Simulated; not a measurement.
## Run report: MgCdSe$_{2}$, single-point calculation

System: MgCdSe$_{2}$ (R3m, 4 atoms in the cell).
Method: DFT, PBEsol, plane waves, PAW, no spin polarisation.

The structure was built on a prototype by a generator; it need not be a known phase. The geometry comes from this level: r2SCAN. It belongs to a series of runs on one base structure; here: scf.n_extra_bands = 0. Figures and captions count atoms from 1; the log counts them from 0 in places.

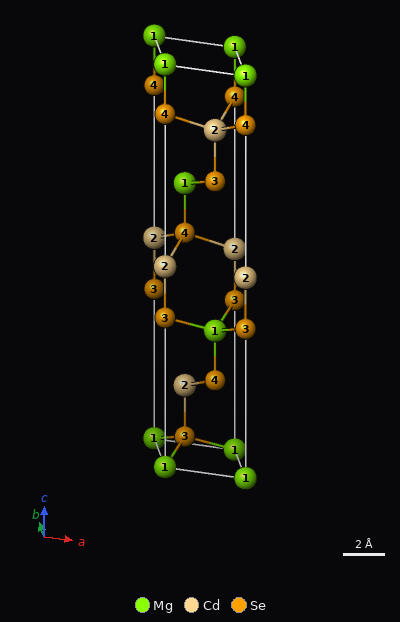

Fig. 1: The structure as given in the input (ball-and-stick view of the cell 3 times as large as that of the calculation, set on its symmetry axes, seen at an oblique angle; atoms are numbered from 1 in the order of the input). An atom can appear more than once, as a periodic image. Near neighbours in the periodic cell (some may lie outside the picture): Mg has 4 Se at 2.57 to 2.59 Å; Cd has 4 Se at 2.64 to 2.65 Å; Se has 1 Cd at 2.65 Å and 3 Mg at 2.59 Å; Se has 3 Cd at 2.64 Å and 1 Mg at 2.57 Å.

**Input file**
```yaml
crystal:
  lattice:
    - [2.1376581536, 1.2341775104, 6.9627500308]
    - [-2.1376581536, 1.2341775104, 6.9627500308]
    - [0.0, -2.4683550208, 6.9627500308]
  atoms:
    - { symbol: Mg, position: [1.0010661849, 0.0010661849, 0.0010661849] }
    - { symbol: Cd, position: [0.4990980088, 0.4990980088, 0.4990980088] }
    - { symbol: Se, position: [0.372030114, 0.372030114, 0.372030114] }
    - { symbol: Se, position: [0.8778056923, 0.8778056923, 0.8778056923] }
kpoints:
  mp_grid: { grid: [6, 6, 6] }
hamiltonian:
  xc: pbesol
scf:
  occupations: { method: fixed }
  n_extra_bands: 0
output:
  forces: true
  stress: true
  eigenvalues: true
```

Machine: 4 threads of Arm Neoverse V1, 112 GiB of memory available, shared host.

Launch command:
```bash
dft run input.yaml --threads 4 --pin off --max-ram 3686MiB --backend cpu --events-out ev --progress --plain --runs-dir out
```

**Output**
```
basis.fft_grid_basis auto: the FFT boxes are laid along the combinations [[1, 0, -1], [0, 1, -1], [0, 0, 1]] of the cell's own vectors, 4.275, 4.275 and 7.387 Å long. The dense box has 30×30×50 points. Along the cell's own vectors, as sized, it would have 50×50×50, 2.78 times as many. Of the 6 symmetry operations that the crystal satisfies within crystal.symmetry.tolerance (time reversal apart; of a slab, those that keep its plane) the dense box along the cell's own vectors carries 6, and the one as laid loses 4 of those. basis.fft_grid_basis: typed keeps the cell's own vectors: state it where this run's energies or levels are differenced outside the engine with another run's, or held beside a run that keeps those vectors.
scf.n_extra_bands = 0 over 31 filled bands (N_el = 62.0): the run solves 32 bands
Engine: dft, aarch64-unknown-linux-gnu
Pseudopotentials: kind: paw
Pseudopotential: Mg, paw, valence charge 10, recommended cutoff 420 eV (normal), Mg.paw
Pseudopotential: Cd, paw, valence charge 20, recommended cutoff 420 eV (normal), Cd.paw
Pseudopotential: Se, paw, valence charge 16, recommended cutoff 420 eV (normal), Se.paw
Functional definition: PBEsol
  exchange = pbesol_x
  correlation = pbesol_c
Crystal: 4 atoms, lattice volume = 110.217 Å³
Basis set: ecut = 420 eV, 2135 PW (Γ), FFT grids on a1−a3, a2−a3, a3, exchange–correlation on 60×60×100 points (8 copies of the dense FFT grid, shifted against one another)
Bands: 32, of which v1, the nominal top of the filled ones, is band 31 counted from 1 (30 counted from 0)
Symmetry: 6 space group operations
Space group: R3m (ITA 160), of the structure as read, at distance tolerance 4.8e-5 Å
k-points: 32 of 216 (time reversal used)
Non-local potential: Mg, projectors of the file, l = 0: 3, l = 1: 2, l = 2: 1
Non-local potential: Cd, projectors of the file, l = 0: 3, l = 1: 2, l = 2: 2, l = 3: 1
Non-local potential: Se, projectors of the file, l = 0: 2, l = 1: 2, l = 2: 3, l = 3: 1
PAW form: soft (Blöchl's): semilocal exchange-correlation on the pseudo side does not see the compensation charge
PAW frozen core: Mg, regenerated for the run's functional, and the local potential with it (the file was generated under x = pbe(κ = 0.804, μ = 0.2195149727645171), c = pbe(β = 0.06672455060314922))
PAW frozen core: Cd, regenerated for the run's functional, and the local potential with it (the file was generated under x = pbe(κ = 0.804, μ = 0.2195149727645171), c = pbe(β = 0.06672455060314922))
PAW frozen core: Se, regenerated for the run's functional, and the local potential with it (the file was generated under x = pbe(κ = 0.804, μ = 0.2195149727645171), c = pbe(β = 0.06672455060314922))
PAW one-centre angular grid: Mg, 110 points (default); XC on 64 Gauss nodes
PAW one-centre angular grid: Cd, 590 points (default); XC on 64 Gauss nodes
PAW one-centre angular grid: Se, 590 points (default); XC on 64 Gauss nodes
Initial density: superposition of atomic densities (neutral atoms: chi_scale 0, normalization atom), corrected by the library's trained network
Initial wavefunctions: pseudopotential atomic-orbital guess
Functional: x = pbesol(κ = 0.804, μ = 0.12345679012345678), c = pbesol(β = 0.046)
SCF iter   1: F=—  HF=-20948.080333 eV  |F-HF|=—  |Δ(HF+E_count)|=         —  Δρ=3.43e-3  dr2=1.71e-2  ethr=1.77e-3  ⟨swp⟩=4.8  Hψ=3381  notcnv=0
preconditioner: auto → Resta (q_TF=auto, 2.479 Å⁻¹)  ε∞=5.1  [insulator: Δε(μ)=1.162 eV  Ē_g=8.948 eV  n_scr=28 (ndim 8)  ℏωp=18.0 eV  f_vac=0.173  ε∞_Penn≈5.1]
SCF iter   2: F=—  HF=-20948.076308 eV  |F-HF|=—  |Δ(HF+E_count)|=   4.02e-3  Δρ=1.38e-3  dr2=3.59e-3  ethr=2.75e-5  ⟨swp⟩=2.4  Hψ=1946  notcnv=0
SCF iter   3: F=—  HF=-20948.075723 eV  |F-HF|=—  |Δ(HF+E_count)|=   5.85e-4  Δρ=5.32e-4  dr2=5.85e-4  ethr=5.79e-6  ⟨swp⟩=2.2  Hψ=1255  notcnv=0
SCF iter   4: F=—  HF=-20948.075809 eV  |F-HF|=—  |Δ(HF+E_count)|=   8.63e-5  Δρ=1.91e-4  dr2=5.89e-5  ethr=9.44e-7  ⟨swp⟩=2.1  Hψ=1470  notcnv=0
SCF iter   5: F=—  HF=-20948.075865 eV  |F-HF|=—  |Δ(HF+E_count)|=   5.54e-5  Δρ=7.75e-5  dr2=9.39e-6  ethr=9.50e-8  ⟨swp⟩=2.0  Hψ=1856  notcnv=0
SCF iter   6: F=—  HF=-20948.075874 eV  |F-HF|=—  |Δ(HF+E_count)|=   8.81e-6  Δρ=3.04e-5  dr2=9.36e-7  ethr=1.51e-8  ⟨swp⟩=2.0  Hψ=1901  notcnv=0
SCF iter   7: F=-20948.075875 eV  HF=-20948.075875 eV  |F-HF|=2.83e-8  |Δ(HF+E_count)|=   1.28e-6  Δρ=8.39e-6  dr2=8.04e-8  ethr=1.61e-10  ⟨swp⟩=3.3  Hψ=4644  notcnv=0
SCF 1 converged in 7 iterations: F = -20948.075875 eV  dr2 = 8.04e-8
  greatest PAW one-centre occupation: 1.000 electrons in one spin orbital (limit 2), on the Cd atom at site 1 (counted from 0), in its partial waves of l = 0
```

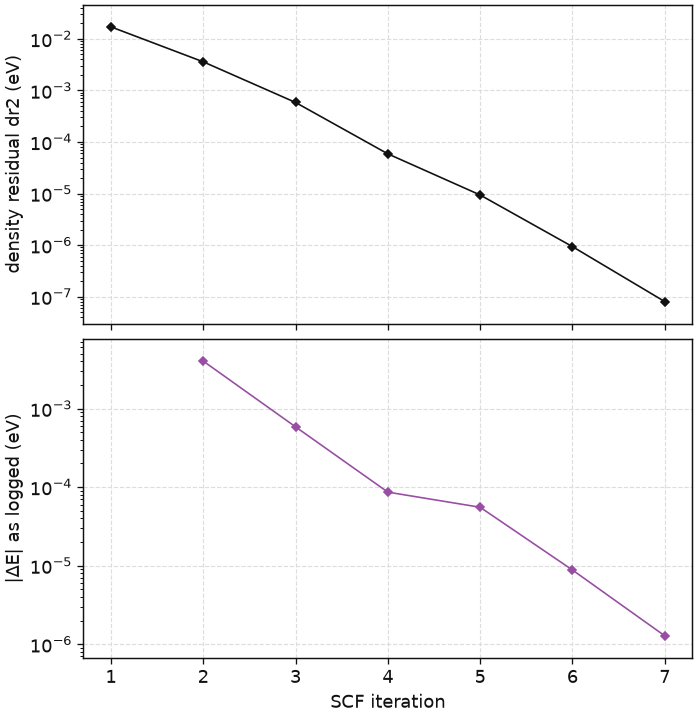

Fig. 2: Convergence of the self-consistent field: density residual dr2 and size of the energy change against the SCF iteration. The residual falls at every step.

```
SCF converged after 7 iterations
Free energy (F): -20948.075875 eV
Harris-Foulkes:  -20948.075875 eV  (|F-HF|=2.83e-8)
Internal energy: -20948.075875 eV  (E = F + TS)
E sigma→0 (E₀):  -20948.075875 eV
Fermi energy:    5.753484 eV
--- Per-component energies (eV) ---
  E_band       = -1687.175658
  E_kinetic    = 818.538802
  E_local      = -11054.696846  (includes V_loc(G=0)·N_el)
  E_nonlocal   = -1053.461071
  E_hartree    = 5093.576046
  E_xc         = -410.843646
  E_vxc        = -454.501445  (∫ρ·V_xc dr)
  E_paw        = -8030.548295  (= ΣΔE_a)
  E_vpaw       = -130.199870  (= ΣTr[D̂ρ^β])
  E_aug_tail   = -0.001219  (compensation charges beyond the density's cutoff)
  E_ewald      = -6313.057368
  E_core_change = 2.417723  (= ΣΔE_core)
  E_smearing   = -0.000000  (= −TS)
  E_closure    = 0.000000  (closes the sum)
  Σ components = -20948.075875   (vs F -20948.075875, Δ=0.00e0)
--- Forces (eV/Å), atoms counted from 1 ---
  atom   1  Mg    -0.00000000     0.00000000     0.02325647
  atom   2  Cd    -0.00000000     0.00000000    -0.00014217
  atom   3  Se    -0.00000000     0.00000000     0.09670755
  atom   4  Se     0.00000000    -0.00000000    -0.11979129
  max |Σ_I F_I| component: 3.06e-5 eV/Å
--- Stress (GPa, compression-positive) ---
       -0.760553       0.000000       0.000000
        0.000000      -0.760553      -0.000000
        0.000000      -0.000000      -0.853917
  P = ⅓ Tr σ = -0.7917 GPa (-7.917 kbar)
--- Band table (eV; the first three rows and the last of 32) ---
  k-point 0: bands = ["-95.5091", "-68.7990", "-56.6087", "-56.6087", "-56.6070", "-40.6041", "-40.6041", "-40.5798", "-40.5798", "-40.5748", "-40.4918", "-40.4804", "-40.4804", "-40.4547", "-40.4547", "-35.7447", "-35.7397", "-35.7397", "-6.4711", "-5.9935", "-1.8316", "-1.8316", "-1.5827", "-1.5301", "-1.5301", "1.8035", "4.8761", "4.8761", "5.5938", "5.7535", "5.7535", "6.9579"]
  k-point 1: bands = ["-95.5091", "-68.7990", "-56.6088", "-56.6087", "-56.6070", "-40.6041", "-40.6041", "-40.5799", "-40.5798", "-40.5748", "-40.4918", "-40.4804", "-40.4804", "-40.4546", "-40.4546", "-35.7447", "-35.7399", "-35.7397", "-6.3751", "-5.9509", "-1.7982", "-1.7849", "-1.5797", "-1.5273", "-1.5139", "1.9988", "4.1004", "4.4355", "4.7381", "5.4076", "5.4662", "8.2367"]
  k-point 2: bands = ["-95.5090", "-68.7990", "-56.6089", "-56.6087", "-56.6070", "-40.6042", "-40.6041", "-40.5799", "-40.5798", "-40.5748", "-40.4918", "-40.4804", "-40.4803", "-40.4545", "-40.4545", "-35.7446", "-35.7405", "-35.7399", "-6.1613", "-5.8762", "-1.7402", "-1.6935", "-1.5663", "-1.5086", "-1.4267", "2.2649", "3.0462", "3.3226", "4.5045", "4.7772", "4.9528", "9.4299"]
  k-point 31: bands = ["-95.5091", "-68.7990", "-56.6087", "-56.6087", "-56.6070", "-40.6041", "-40.6041", "-40.5798", "-40.5798", "-40.5748", "-40.4918", "-40.4804", "-40.4804", "-40.4547", "-40.4547", "-35.7447", "-35.7397", "-35.7397", "-6.3120", "-6.1688", "-1.8320", "-1.8320", "-1.6838", "-1.5296", "-1.5296", "2.8472", "3.7124", "4.9471", "4.9471", "5.6356", "5.6356", "8.3294"]
```

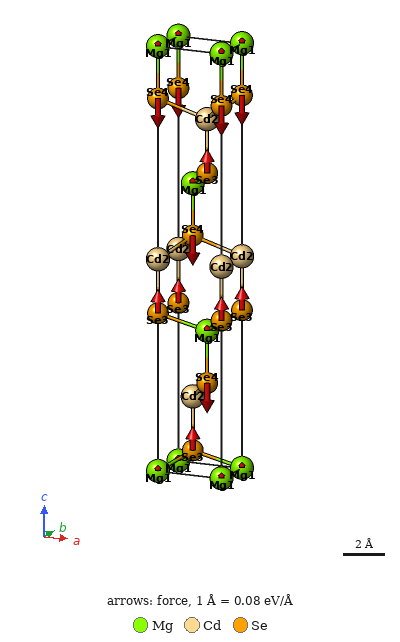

Fig. 3: Forces on the atoms as red arrows (ball-and-stick view of the cell 3 times as large as that of the calculation, set on its symmetry axes, seen slightly off an axis; atoms are numbered from 1 in the order of the input). The largest act on Se4 (0.12 eV/Å); Se3 (0.10 eV/Å). The geometry is not a stationary point of this energy.

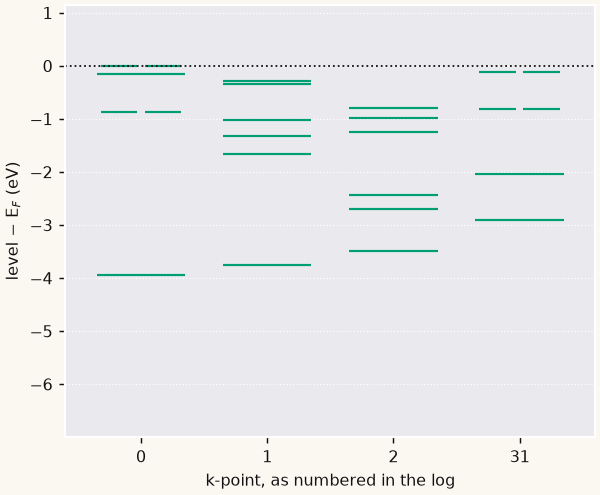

Fig. 4: Kohn–Sham levels near the Fermi level (dotted) at the few k-points that the log prints; levels within 0.02 eV of each other stand side by side. Among these points the highest filled and lowest empty levels are 1.20 eV apart, which is the gap on the mesh.

**Results in brief**

```csv
quantity,value
outcome,converged
space group (tolerance 0.01 Å),R3m (160)
electrons treated,62
free energy,−20948.0759 eV
Fermi energy,5.753 eV
gap on the k-point mesh,1.20 eV
pressure,−0.79 GPa
largest force (length of the vector),0.120 eV/Å
wall time,4.1 s (CPU time 14 s)
peak memory,0.39 GiB
```

**Remarks**

Settings chosen away from the usual ones: scf.n_extra_bands = 0.
